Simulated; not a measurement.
# C₄H₈CuN₄ (doublet): what the fields show

Input

```
crystal:
  periodic: [false, false, false]
  atoms:
    - {symbol: Cu, position_ang: [-0.957033, -0.954429, -0.025089]}
    - {symbol: N, position_ang: [1.180173, -0.756735, 0.070599]}
    - {symbol: C, position_ang: [1.609241, 0.607469, -0.267686]}
    - {symbol: C, position_ang: [0.604431, 1.599090, 0.326164]}
    - {symbol: N, position_ang: [-0.751656, 1.184753, -0.060196]}
    - {symbol: H, position_ang: [1.427588, -1.027822, 1.032932]}
    - {symbol: H, position_ang: [1.576510, -1.484345, -0.538442]}
    - {symbol: H, position_ang: [2.638282, 0.847246, 0.079132]}
    - {symbol: H, position_ang: [1.613373, 0.698845, -1.373948]}
    - {symbol: H, position_ang: [0.665457, 1.572663, 1.434199]}
    - {symbol: H, position_ang: [0.856759, 2.636347, 0.014116]}
    - {symbol: H, position_ang: [-0.995663, 1.457859, -1.022973]}
    - {symbol: H, position_ang: [-1.494319, 1.568289, 0.538986]}
    - {symbol: C, position_ang: [-2.869245, -0.699404, -0.201677]}
    - {symbol: N, position_ang: [-3.999309, -0.373915, -0.289647]}
    - {symbol: C, position_ang: [-0.711702, -2.871278, 0.107788]}
    - {symbol: N, position_ang: [-0.392917, -4.004641, 0.175752]}
basis:
  gaussian: {orbitals: def2-TZVP, initial_orbitals: start.molden}
magnetization: {spin_polarized: true, initial_magnetization: 1}
hamiltonian: {xc: pbe0, dispersion: d4}
scf: {omitted_lower_state_checks: [starts]}
output: {orbitals: {seedname: orbitals}}
```

Run with:

```sh
dft run in.yaml --threads 4 --pin off --events-out ev --progress --plain --max-ram 6963MiB
```

Geometry: PBE-D4/def2-SVP.

Theory: UKS PBE0-D4/def2-TZVP.

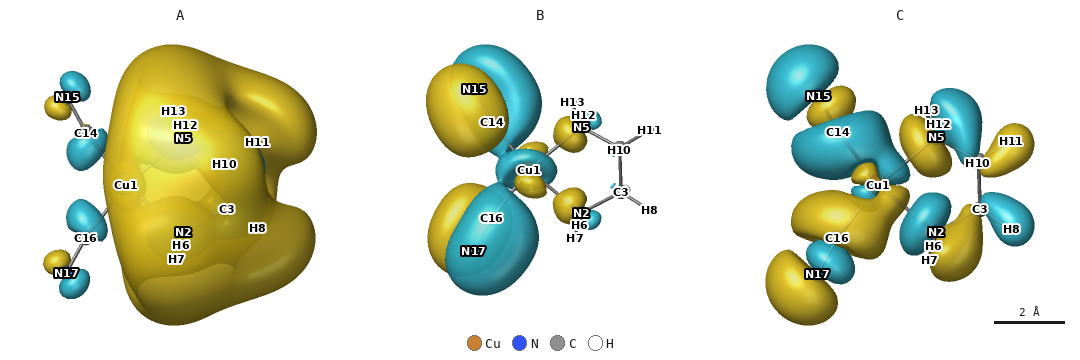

Figure 1. Three frontier orbitals at ±0.04 Å⁻³ᐟ² (yellow and cyan are the two phases), in no order.

### Which picture is the HOMO−1, the HOMO and the LUMO? All are α orbitals.

B is the HOMO−1 (α) (−8.25 eV). By Hirshfeld shares it lies mainly on N17 (about 25 %), N15 (about 25 %), C14 (about 20 %), C16 (about 20 %) and Cu1 (about 10 %). C is the HOMO (α) (−6.98 eV). Its weight (Hirshfeld) is mainly on Cu1 (about 20 %), C14 (about 20 %), C16 (about 20 %), N15 (about 10 %), N17 (about 10 %), N2 (about 10 %) and N5 (about 10 %). A is the LUMO (α) (−0.72 eV). By Hirshfeld shares it lies mainly on Cu1 (about 15 %), H12 (about 10 %), H6 (about 10 %), C3 (about 5 %), C4 (about 5 %), H13 (about 5 %) and H7 (about 5 %).

### What is the gap between the highest occupied and lowest empty α orbitals?

6.26 eV between the orbital energies.

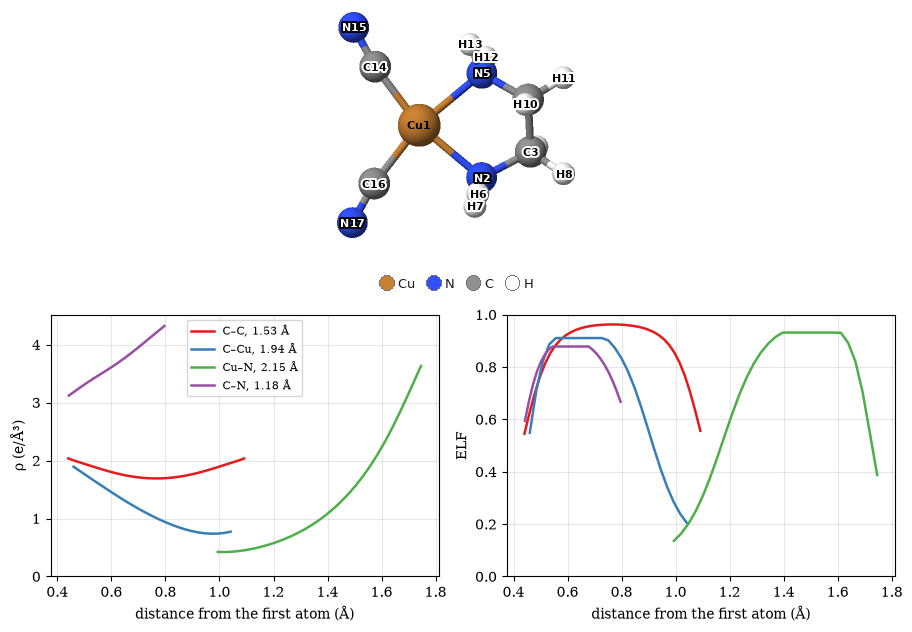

Figure 2. Total electron density and ELF along straight lines between neighbouring atoms. The curves leave out the atomic cores. The structure is drawn too.

### What can be read from the curves?

C–C (1.53 Å): ρ at the midpoint is about 1.7 e/Å³; the ELF peaks at about 0.95 between the atoms; localised, covalent bonding.
C–Cu (1.94 Å): ρ at the midpoint is about 0.74 e/Å³; the ELF peaks at about 0.90 in the valence shell of C, 0.6 Å from its nucleus, and is about 0.35 at the midpoint.
Cu–N (2.15 Å): ρ is about 0.44 e/Å³ halfway; the ELF peaks at about 0.95 in the valence shell of N, 0.8 Å from its nucleus, and is about 0.25 at the midpoint.
C–N (1.18 Å): ρ at the midpoint is about 3.6 e/Å³; the ELF peaks at about 0.90 between the atoms: a short, multiple covalent bond.

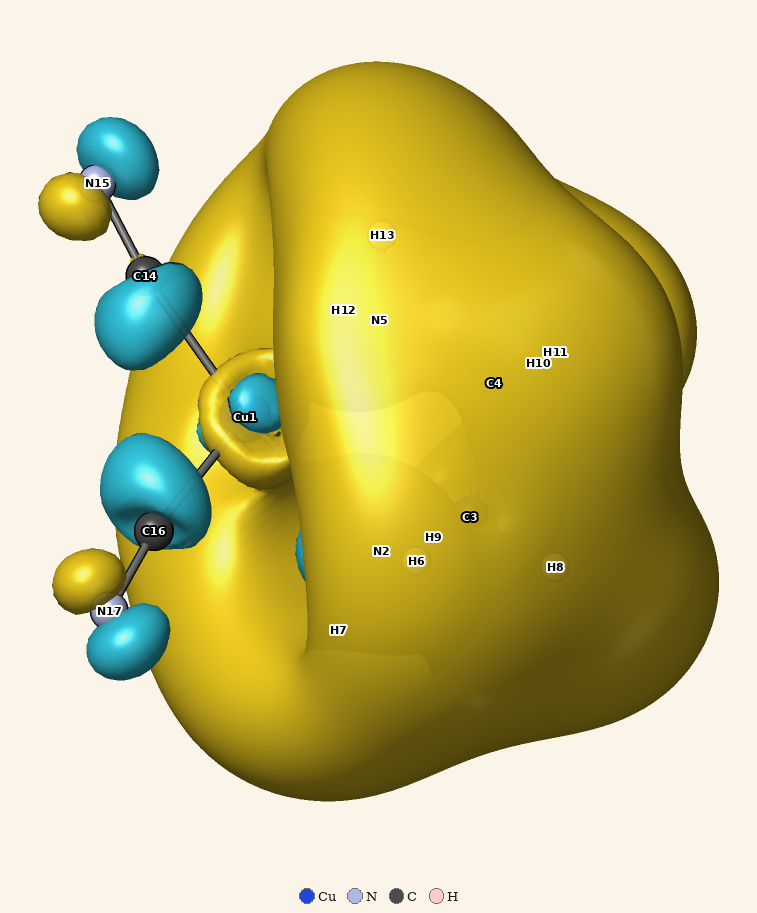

Figure 3. The LUMO (α) at ±0.04 Å⁻³ᐟ² (yellow and cyan are the two phases), seen at a tilt.

### Describe this orbital and give its energy.

By Hirshfeld shares it lies mainly on Cu1 (about 15 %), H12 (about 10 %), H6 (about 10 %), C3 (about 5 %), C4 (about 5 %), H13 (about 5 %) and H7 (about 5 %). Its energy is −0.72 eV.

Run time: the PBE0-D4/def2-TZVP single point behind this (17 atoms in its input) took 36 s of wall time on 4 threads of Arm Neoverse V2. The host was shared, so the time is rough. The program was a development build.
